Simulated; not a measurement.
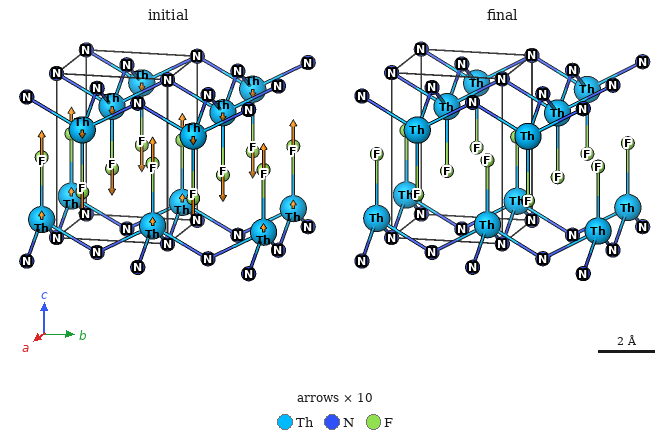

The structure of solid ThNF (built on the PbFCl type) (coarse preliminary run) before (left) and after (right) a relaxation, at one scale. The orange arrows give the displacements (the part carried along by the change of the cell is left out), magnified 10 times.

The picture is a ball-and-stick view of the cell of the calculation, repeated 2 × 2 × 1 with one cell outlined, seen slightly off an axis.

Case: volume 17.188 Å^3/atom.

Computed with DFT PBEsol, scalar-relativistic, plane waves, PAW.

The input:
```yaml
crystal:
  lattice:
    - [4.1311702504, 0.0, 0.0]
    - [0.0, 4.1311702504, 0.0]
    - [0.0, 0.0, 6.0425496623]
  atoms:
    - { symbol: Th, position: [0.5, 0.0, 0.1815603315] }
    - { symbol: Th, position: [0.0, 0.5, 0.8184396685] }
    - { symbol: "N", position: [0.0, 0.0, 0.0] }
    - { symbol: "N", position: [0.5, 0.5, 0.0] }
    - { symbol: F, position: [0.5, 0.0, 0.5608041125] }
    - { symbol: F, position: [0.0, 0.5, 0.4391958875] }
basis:
  ecutwfc: 420
  ecutrho_ratio: 4
kpoints:
  mp_grid: { grid: [6, 6, 4] }
hamiltonian:
  xc: pbesol
scf:
  occupations: { method: gaussian, width: 0.05 }
output:
  forces: true
  stress: true
  eigenvalues: true
relax:
  f_tol: 0.04
  max_steps: 40
  cell: { stress_tol: 0.4, fix: [volume] }
```

**Describe what moved and what it gained.**

After 3 accepted moves (5 points after the start) the energy has fallen by 12.0 meV per atom. The largest force component goes from 0.64 to 0.014 eV/Å. Pressure: −1.01 GPa at the start and −5.30 GPa at the end. The line search rejected the trial step at point 1 of the run. At 1 point the geometry stayed and the basis and grid were re-selected for the new cell (energy shift of less than 0.05 meV per atom at most each time). The largest moves relative to the cell, 0.10 Å, are those of F5 and F6. F6 goes along −c. By element the largest moves are F 0.10 Å, Th 0.03 Å. N stays in place. The drawn cell changes at constant volume: a = b 4.131 → 4.122 Å (−0.2 %), c 6.043 → 6.070 Å (+0.5 %). Some distances before and after: Th1–F5 2.292 → 2.369 Å, Th1–N3 2.339 → 2.354 Å. The space group stays P4/nmm (No. 129). The run took of the order of 80 core-seconds on a shared host.
